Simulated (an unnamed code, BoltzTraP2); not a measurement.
## Strain and the band edges of Li3TeCl (invented, started as antiperovskite)

Wanted: volume and shear deformation potentials of Li3TeCl (invented, started as antiperovskite), with elastic constants from the same runs. The cell was relaxed beforehand at this level; its volume lies 35.4 % under that of the starting entry.

Method: DFT PBEsol, scalar-relativistic, plane waves, PAW, in the unnamed code.

## 1. The structure

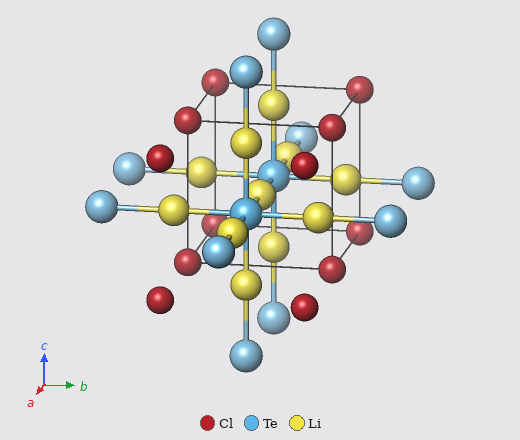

Start, viewed slightly off an axis; chlorine red, tellurium blue, lithium yellow. 2×1×1 cells are drawn. Some periodic images of atoms are drawn too.

## 2. Tighter thresholds

The runs that follow take small differences, which need a base closer to rest than an ordinary relaxation gives.

Contents of input.yaml:

```yaml
crystal:
  lattice:
    - [5.135513787, 0.0, 0.0]
    - [0.0, 5.135513787, 0.0]
    - [0.0, 0.0, 5.135513787]
  atoms:
    - { symbol: Cl, position: [0.0, 0.0, 0.0] }
    - { symbol: Te, position: [0.5, 0.5, 0.5] }
    - { symbol: Li, position: [0.5, 0.5, 0.0] }
    - { symbol: Li, position: [0.5, 0.0, 0.5] }
    - { symbol: Li, position: [0.0, 0.5, 0.5] }
kpoints:
  mp_grid: { grid: [6, 6, 6] }
hamiltonian:
  xc: pbesol
scf:
  occupations: { method: fixed }
output:
  forces: true
  stress: true
  eigenvalues: true
relax:
  adjacent_minimum: "off"
  f_tol: 0.001
  max_steps: 60
  cell: { stress_tol: 0.01 }
```

Launch:

```
> dft run input.yaml --threads 4 --pin off --max-ram 9216MiB --backend cpu --events-out ev --progress --plain --runs-dir out
```

Numbers of over 12 decimals in the logs are rounded to 6 here.

Log:

```text
Engine: dft, x86_64-unknown-linux-gnu
Pseudopotentials: kind: paw
Pseudopotential: Cl, paw, valence charge 7, recommended cutoff 420 eV (normal), Cl.paw
Pseudopotential: Te, paw, valence charge 16, recommended cutoff 420 eV (normal), Te.paw
Pseudopotential: Li, paw, valence charge 3, recommended cutoff 420 eV (normal), Li.paw
Functional definition: PBEsol
  exchange = pbesol_x
[...]
F+E_penalty+E_count = -8576.20674365 eV   max|allowed force component| = 1.167e-30 eV/Å   (the final SCF, on the basis selected at the relaxed cell)
  cell:  # Å, volume = 135.3491 Å³
    - [5.134346, 0, 0]
    - [0, 5.134346, 0.0]
    - [0, 0.0, 5.134346]
  atoms:
    - { symbol: Cl, position: [0, 0, 0] }
    - { symbol: Te, position: [0.5, 0.5, 0.5] }
    - { symbol: Li, position: [0.5, 0.5, 0] }
    - { symbol: Li, position: [0.5, 0, 0.5] }
    - { symbol: Li, position: [0, 0.5, 0.5] }
[key lines of the parts left out:]
SCF converged after 4 iterations
Free energy (F): -8576.206744 eV
Fermi energy:    0.761745 eV
P = ⅓ Tr σ = -0.0043 GPa (-0.043 kbar)
```

Elapsed: 1.2 s, on 4 threads of AMD EPYC 9R45, shared host; peak memory 0.53 GiB; 4 s of CPU time.

Little changed from the start: no atom moved by 0.005 Å and no cell edge by 0.1 %.

This step gave:

| Item | Value |
| --- | --- |
| free energy | -8576.2067 eV |
| pressure | -0.004253 GPa |
| energy per atom | -1715.2413 eV |
| volume per atom | 27.07 Å³ |
| VBM k | 0, -0.5, -0.5 |
| CBM k | 0, 0, 0 |
| gap on the ground-state mesh | 3.359 eV |
| direct gap on the ground-state mesh | 3.466 eV |

## 3. Curvature at the band edges

The curvature is taken from levels at small steps around each extremum, in 13 directions and at two step lengths.

Contents of input.yaml:

```yaml
crystal:
  lattice:
    - [5.134346105, 0.0, 0.0]
    - [0.0, 5.134346105, 0.0]
    - [0.0, 0.0, 5.134346105]
  atoms:
    - { symbol: Cl, position: [0.0, 0.0, 0.0] }
    - { symbol: Te, position: [0.5, 0.5, 0.5] }
    - { symbol: Li, position: [0.5, 0.5, 0.0] }
    - { symbol: Li, position: [0.5, 0.0, 0.5] }
    - { symbol: Li, position: [0.0, 0.5, 0.5] }
kpoints:
  mp_grid: { grid: [6, 6, 6] }
hamiltonian:
  xc: pbesol
scf:
  occupations: { method: gaussian, width: 0.01 }
  n_extra_bands: 11
output:
  eigenvalues: true
  eigenstates:
    kpoints:
      - [0.0, 0.0, 0.0]
      - [0.006537252, 0.0, 0.0]
      - [0.0, 0.006537252, 0.0]
      - [0.0, 0.0, 0.006537252]
      - [0.004622536, 0.004622536, 0.0]
      - [0.004622536, -0.004622536, 0.0]
      - [0.004622536, 0.0, 0.004622536]
      - [0.004622536, 0.0, -0.004622536]
      [... 151 more points cut here ...]
checkpoint:
  read: start.run
  write: ck
  compress: false
  write_wavefunctions: false
  write_every: 100000
```

Log:

```text
Warning: checkpoint.read: basis.xc_grid differs: saved 2, current 1 (points along each axis for each point of the dense box; where the key is left out runs that use forces, runs that use the stress, dielectric runs by a finite field, finite-displacement phonons, runs of phonons.displacement_patterns under a GGA or a meta-GGA, phonons by method: dfpt, dielectric runs by the response, runs on support functions, runs on [...]
[...]
--- Band table (eV; the first three rows and the last of 20) ---
  k-point 0: bands = [... 12 lower, -0.5720, 0.5444, 0.5444, 0.5444, 4.1210, 6.0662, 6.0662, 9.0787, ... 7 higher]
  k-point 1: bands = [... 12 lower, -0.4973, 0.3616, 0.4794, 0.4794, 4.5216, 6.1647, 6.2667, 7.9750, ... 7 higher]
  k-point 2: bands = [... 12 lower, -0.2947, 0.0135, 0.2943, 0.2943, 5.4420, 6.4485, 6.6441, 7.2732, ... 7 higher]
  k-point 19: bands = [... 12 lower, -0.2512, -0.0614, -0.0614, -0.0614, 5.4972, 5.4972, 5.4972, 8.6969, ... 7 higher]
[key lines of the parts left out:]
SCF converged after 3 iterations
Free energy (F): -8576.206819 eV
Fermi energy:    2.441381 eV
```

Run time: 1.9 s. Hardware: 4 threads; peak memory 0.61 GiB; 7 s of CPU time.

This step gave:

* free energy: -8576.2068 eV
* energy per atom: -1715.2414 eV
* gap: 3.359 eV
* least direct gap at the extrema: 3.466 eV

Principal masses from central differences at 0.008 and 0.03 1/Å; none where several bands meet, where no mass tensor could be fitted or where the gap at the point is too small for a parabola. Band extrema:

```tsv
band	point	k1	k2	k3	valleys in the zone	degeneracy	E - E_VBM (eV)	direct gap there (eV)	m1 (m_e)	m2 (m_e)	m3 (m_e)	DOS mass of one valley (m_e)	conductivity mass (m_e)	non-parabolicity (1/eV)
conduction	Γ	0	0	0	1	1	3.359	3.577	0.366	0.366	0.366	0.366	0.366	-
conduction	M	0	-0.5	-0.5	3	1	3.466	3.466	0.415	0.415	0.505	0.443	0.441	-
valence	M	0	-0.5	-0.5	3	2	0	3.466	-	-	-	-	-	-
```

The refined gap is 3.359 eV, within a few meV of the value on the ground-state mesh. Spin–orbit coupling is left out, and with these heavy atoms it can move the edges and change the masses.

## 4. Strained cell: uniform, +0.5 %

Uniform scaling of the cell gives the volume potentials and the stiffness against it.

The cell differs from the one that the last finished run ended in (a 5.134 → 5.160 Å, b 5.134 → 5.160 Å, c 5.134 → 5.160 Å).

Contents of input.yaml:

```yaml
crystal:
  lattice:
    - [5.1600178355, 0.0, 0.0]
    - [0.0, 5.1600178355, 0.0]
    - [0.0, 0.0, 5.1600178355]
  atoms:
    - { symbol: Cl, position: [0.0, 0.0, 0.0] }
    - { symbol: Te, position: [0.5, 0.5, 0.5] }
    - { symbol: Li, position: [0.5, 0.5, 0.0] }
    - { symbol: Li, position: [0.5, 0.0, 0.5] }
    - { symbol: Li, position: [0.0, 0.5, 0.5] }
kpoints:
  mp_grid: { grid: [4, 4, 4] }
hamiltonian:
  xc: pbesol
scf:
  occupations: { method: gaussian, width: 0.01 }
  n_extra_bands: 8
output:
  forces: true
  stress: true
  eigenvalues: true
  eigenstates:
    kpoints:
      - [0.0, 0.0, 0.0]
      - [0.0, 0.5, 0.5]
      - [0.5, 0.0, 0.5]
      - [0.5, 0.5, 0.0]
      - [0.0, 0.5, 0.5]
      - [0.5, 0.0, 0.5]
      - [0.5, 0.5, 0.0]
  write_potential: true
  volumetric_format: npy
```

Log:

```text
[...]
Crystal: 5 atoms, lattice volume = 137.390 Å³
Basis set: ecut = 420 eV, 2721 PW (Γ), exchange–correlation on 72×72×72 points (8 copies of the dense FFT grid, shifted against one another)
Bands: 24, of which v1, the nominal top of the filled ones, is band 16 counted from 1 (15 counted from 0)
Symmetry: 48 space group operations
[...]
k-points: 10 of 64
[...]
k-point 0: bands = [... 12 lower, -0.6300, 0.4633, 0.4633, 0.4633, 3.9996, 5.9572, 5.9572, 8.9541, ... 4 higher]
  k-point 1: bands = [... 12 lower, -0.4706, 0.1155, 0.3230, 0.3230, 4.8169, 6.1788, 6.3471, 7.4508, ... 4 higher]
  k-point 2: bands = [... 12 lower, -0.1605, -0.1605, 0.0296, 0.0296, 5.9901, 6.5315, 6.6515, 6.9318, ... 4 higher]
  k-point 9: bands = [... 12 lower, -0.3050, -0.1415, -0.1415, -0.1415, 5.3917, 5.3917, 5.3917, 8.5584, ... 4 higher]
[key lines of the parts left out:]
SCF converged after 6 iterations
Free energy (F): -8576.204855 eV
Fermi energy:    2.335654 eV
P = ⅓ Tr σ = -0.2733 GPa (-2.733 kbar)
```

It took 0.5 s on 4 threads; peak memory 0.48 GiB.

A gap read on the k-mesh alone can miss the band edges.

From the run's Fermi level; bands 1 to 16 are filled. Levels at the listed points:

```tsv
k1	k2	k3	band 14 (eV)	band 15 (eV)	band 16 (eV)	band 17 (eV)	band 18 (eV)	band 19 (eV)
0	0	0	-1.872	-1.872	-1.872	1.664	3.622	3.622
0	0.5	0.5	-2.246	-1.664	-1.664	1.812	3.846	4.034
0.5	0	0.5	-2.246	-1.664	-1.664	1.812	3.846	4.034
0.5	0.5	0	-2.246	-1.664	-1.664	1.812	3.846	4.034
0	0.5	0.5	-2.246	-1.664	-1.664	1.812	3.846	4.034
0.5	0	0.5	-2.246	-1.664	-1.664	1.812	3.846	4.034
0.5	0.5	0	-2.246	-1.664	-1.664	1.812	3.846	4.034
```

The pressure is -0.27 GPa.

## 5. Strained cell: uniform, -0.5 %

The opposite sign, so that central differences cancel the even orders.

The cell differs from the one that the last finished run ended in (a 5.160 → 5.109 Å, b 5.160 → 5.109 Å, c 5.160 → 5.109 Å).

input.yaml: that of step 4 with these lines changed.

```diff
@@ -2,5 +2,5 @@
   lattice:
-    - [5.1600178355, 0.0, 0.0]
-    - [0.0, 5.1600178355, 0.0]
-    - [0.0, 0.0, 5.1600178355]
+    - [5.1086743745, 0.0, 0.0]
+    - [0.0, 5.1086743745, 0.0]
+    - [0.0, 0.0, 5.1086743745]
   atoms:
```

Log:

```text
[...]
Crystal: 5 atoms, lattice volume = 133.329 Å³
Basis set: ecut = 420 eV, 2553 PW (Γ), exchange–correlation on 72×72×72 points (8 copies of the dense FFT grid, shifted against one another)
Bands: 24, of which v1, the nominal top of the filled ones, is band 16 counted from 1 (15 counted from 0)
Symmetry: 48 space group operations
[...]
k-points: 10 of 64
[...]
k-point 0: bands = [... 12 lower, -0.5123, 0.6281, 0.6281, 0.6281, 4.2461, 6.1779, 6.1779, 9.2058, ... 4 higher]
  k-point 1: bands = [... 12 lower, -0.3453, 0.2644, 0.4795, 0.4795, 5.0865, 6.3949, 6.5885, 7.6796, ... 4 higher]
  k-point 2: bands = [... 12 lower, -0.0098, -0.0098, 0.1596, 0.1596, 6.2896, 6.8099, 6.8317, 7.1585, ... 4 higher]
  k-point 9: bands = [... 12 lower, -0.1956, 0.0212, 0.0212, 0.0212, 5.6057, 5.6057, 5.6057, 8.8381, ... 4 higher]
[key lines of the parts left out:]
SCF converged after 6 iterations
Free energy (F): -8576.204905 eV
Fermi energy:    2.550425 eV
P = ⅓ Tr σ = 0.2839 GPa (2.839 kbar)
```

Wall time 0.47 s (4 threads); peak memory 0.48 GiB; 1.4 s of CPU time.

From the run's Fermi level; bands 1 to 16 are filled. Levels at the listed points:

```tsv
k1	k2	k3	band 14 (eV)	band 15 (eV)	band 16 (eV)	band 17 (eV)	band 18 (eV)	band 19 (eV)
0	0	0	-1.922	-1.922	-1.922	1.696	3.627	3.627
0	0.5	0.5	-2.326	-1.696	-1.696	1.759	3.902	4.01
0.5	0	0.5	-2.326	-1.696	-1.696	1.759	3.902	4.01
0.5	0.5	0	-2.326	-1.696	-1.696	1.759	3.902	4.01
0	0.5	0.5	-2.326	-1.696	-1.696	1.759	3.902	4.01
0.5	0	0.5	-2.326	-1.696	-1.696	1.759	3.902	4.01
0.5	0.5	0	-2.326	-1.696	-1.696	1.759	3.902	4.01
```

The pressure is 0.28 GPa.

The run ends at a pressure of 0.28 GPa.

## 6. Strained cell: along z, +0.5 %

A stretch along z lowers the symmetry: it can split degenerate edges and shift valleys on the z axis against those on x and y.

The cell differs from the one that the last finished run ended in (a 5.109 → 5.134 Å, b 5.109 → 5.134 Å, c 5.109 → 5.160 Å).

input.yaml: that of step 5 with these lines changed.

```diff
@@ -2,5 +2,5 @@
   lattice:
-    - [5.1086743745, 0.0, 0.0]
-    - [0.0, 5.1086743745, 0.0]
-    - [0.0, 0.0, 5.1086743745]
+    - [5.134346105, 0.0, 0.0]
+    - [0.0, 5.134346105, 0.0]
+    - [0.0, 0.0, 5.1600178355]
   atoms:
```

Log:

```text
[...]
Crystal: 5 atoms, lattice volume = 136.026 Å³
Basis set: ecut = 420 eV, 2641 PW (Γ), exchange–correlation on 72×72×72 points (8 copies of the dense FFT grid, shifted against one another)
Bands: 24, of which v1, the nominal top of the filled ones, is band 16 counted from 1 (15 counted from 0)
Symmetry: 16 space group operations
[...]
k-points: 18 of 64
[...]
k-point 0: bands = [... 12 lower, -0.5886, 0.5150, 0.5150, 0.5219, 4.0805, 6.0110, 6.0493, 9.0291, ... 4 higher]
  k-point 1: bands = [... 12 lower, -0.4284, 0.1689, 0.3718, 0.3718, 4.9036, 6.2677, 6.4090, 7.5400, ... 4 higher]
  k-point 2: bands = [... 12 lower, -0.1151, -0.1151, 0.0730, 0.0730, 6.0806, 6.6273, 6.7241, 7.0273, ... 4 higher]
  k-point 17: bands = [... 12 lower, -0.2661, -0.0910, -0.0910, -0.0824, 5.4392, 5.4735, 5.4735, 8.6352, ... 4 higher]
[key lines of the parts left out:]
SCF converged after 6 iterations
Free energy (F): -8576.206140 eV
Fermi energy:    2.407966 eV
P = ⅓ Tr σ = -0.0946 GPa (-0.946 kbar)
```

The job ended after 0.62 s (4 threads; peak memory 0.5 GiB).

From the run's Fermi level; bands 1 to 16 are filled. Levels at the listed points:

```tsv
k1	k2	k3	band 14 (eV)	band 15 (eV)	band 16 (eV)	band 17 (eV)	band 18 (eV)	band 19 (eV)
0	0	0	-1.893	-1.893	-1.886	1.673	3.603	3.641
0	0.5	0.5	-2.273	-1.676	-1.673	1.799	3.871	4.027
0.5	0	0.5	-2.273	-1.676	-1.673	1.799	3.871	4.027
0.5	0.5	0	-2.276	-1.68	-1.68	1.781	3.847	4.006
0	0.5	0.5	-2.273	-1.676	-1.673	1.799	3.871	4.027
0.5	0	0.5	-2.273	-1.676	-1.673	1.799	3.871	4.027
0.5	0.5	0	-2.276	-1.68	-1.68	1.781	3.847	4.006
```

At this level the gap is 3.35 eV on the k-mesh of the self-consistent run, which can miss the band edges.

## 7. Strained cell: along z, -0.5 %

The same strain reversed: the difference of the two runs gives the linear term.

The cell differs from the one that the last finished run ended in (c 5.160 → 5.109 Å).

input.yaml: that of step 6 with these lines changed.

```diff
@@ -4,3 +4,3 @@
     - [0.0, 5.134346105, 0.0]
-    - [0.0, 0.0, 5.1600178355]
+    - [0.0, 0.0, 5.1086743745]
   atoms:
```

Log:

```text
[...]
Crystal: 5 atoms, lattice volume = 134.672 Å³
Basis set: ecut = 420 eV, 2593 PW (Γ), exchange–correlation on 72×72×72 points (8 copies of the dense FFT grid, shifted against one another)
Bands: 24, of which v1, the nominal top of the filled ones, is band 16 counted from 1 (15 counted from 0)
Symmetry: 16 space group operations
[...]
k-points: 18 of 64
[...]
k-point 0: bands = [... 12 lower, -0.5463, 0.5677, 0.5745, 0.5745, 4.1626, 6.0842, 6.1232, 9.1170, ... 4 higher]
  k-point 1: bands = [... 12 lower, -0.3887, 0.2092, 0.4289, 0.4289, 4.9971, 6.3048, 6.5252, 7.5887, ... 4 higher]
  k-point 2: bands = [... 12 lower, -0.0567, -0.0567, 0.1148, 0.1148, 6.1968, 6.7110, 6.7579, 7.0609, ... 4 higher]
  k-point 17: bands = [... 12 lower, -0.2311, -0.0396, -0.0311, -0.0311, 5.5218, 5.5218, 5.5565, 8.7290, ... 4 higher]
[key lines of the parts left out:]
SCF converged after 6 iterations
Free energy (F): -8576.206155 eV
Fermi energy:    2.479566 eV
P = ⅓ Tr σ = 0.0911 GPa (0.911 kbar)
```

Run time: 0.62 s. Hardware: 4 threads; peak memory 0.49 GiB.

From the run's Fermi level; bands 1 to 16 are filled. Levels at the listed points:

```tsv
k1	k2	k3	band 14 (eV)	band 15 (eV)	band 16 (eV)	band 17 (eV)	band 18 (eV)	band 19 (eV)
0	0	0	-1.912	-1.905	-1.905	1.683	3.605	3.644
0	0.5	0.5	-2.302	-1.691	-1.687	1.769	3.874	4
0.5	0	0.5	-2.302	-1.691	-1.687	1.769	3.874	4
0.5	0.5	0	-2.298	-1.683	-1.683	1.788	3.898	4.036
0	0.5	0.5	-2.302	-1.691	-1.687	1.769	3.874	4
0.5	0	0.5	-2.302	-1.691	-1.687	1.769	3.874	4
0.5	0.5	0	-2.298	-1.683	-1.683	1.788	3.898	4.036
```

The run ends at a pressure of 0.09 GPa.

## 8. Strained cell: shear along [111], +0.5 %

A shear along [111] gives the trigonal potential and C44.

The cell differs from the one that the last finished run ended in (c 5.109 → 5.134 Å, α 90.0 → 89.4°, β 90.0 → 89.4°, γ 90.0 → 89.4°).

input.yaml: that of step 7 with these lines changed.

```diff
@@ -2,5 +2,5 @@
   lattice:
-    - [5.134346105, 0.0, 0.0]
-    - [0.0, 5.134346105, 0.0]
-    - [0.0, 0.0, 5.1086743745]
+    - [5.134346105, 0.0256717305, 0.0256717305]
+    - [0.0256717305, 5.134346105, 0.0256717305]
+    - [0.0256717305, 0.0256717305, 5.134346105]
   atoms:
```

Log:

```text
[...]
Crystal: 5 atoms, lattice volume = 135.339 Å³
Basis set: ecut = 420 eV, 2627 PW (Γ), exchange–correlation on 72×72×72 points (8 copies of the dense FFT grid, shifted against one another)
Bands: 24, of which v1, the nominal top of the filled ones, is band 16 counted from 1 (15 counted from 0)
Symmetry: 12 space group operations
[...]
k-points: 13 of 64
[...]
k-point 0: bands = [... 12 lower, -0.5637, 0.5116, 0.5625, 0.5625, 4.1216, 6.0676, 6.0676, 9.0269, ... 4 higher]
  k-point 1: bands = [... 12 lower, -0.4071, 0.1884, 0.3913, 0.4121, 4.9503, 6.2872, 6.4669, 7.5417, ... 4 higher]
  k-point 2: bands = [... 12 lower, -0.0962, -0.0733, 0.0887, 0.0993, 6.1360, 6.6690, 6.7422, 7.0187, ... 4 higher]
  k-point 12: bands = [... 12 lower, -0.2499, -0.0895, -0.0457, -0.0457, 5.4340, 5.5308, 5.5308, 8.6964, ... 4 higher]
[key lines of the parts left out:]
SCF converged after 6 iterations
Free energy (F): -8576.206249 eV
Fermi energy:    2.448890 eV
P = ⅓ Tr σ = -0.0036 GPa (-0.036 kbar)
```

Run time: 0.56 s. Hardware: 4 threads; peak memory 0.47 GiB; 1.6 s of CPU time.

(Part 1 of 2 ends here.)

[Launcher and loader lines and one remark on files are left out of these logs.]

[Logs are printed without paths, hosts, clocks, repeated set-up lines and the standing remarks that a program may print on its own settings, such as how far it seeks lower states.]

[Hosts, paths, dates, database ids (printed as entryN), source tags and the programs' standing remarks are cut or masked in the printed files.]
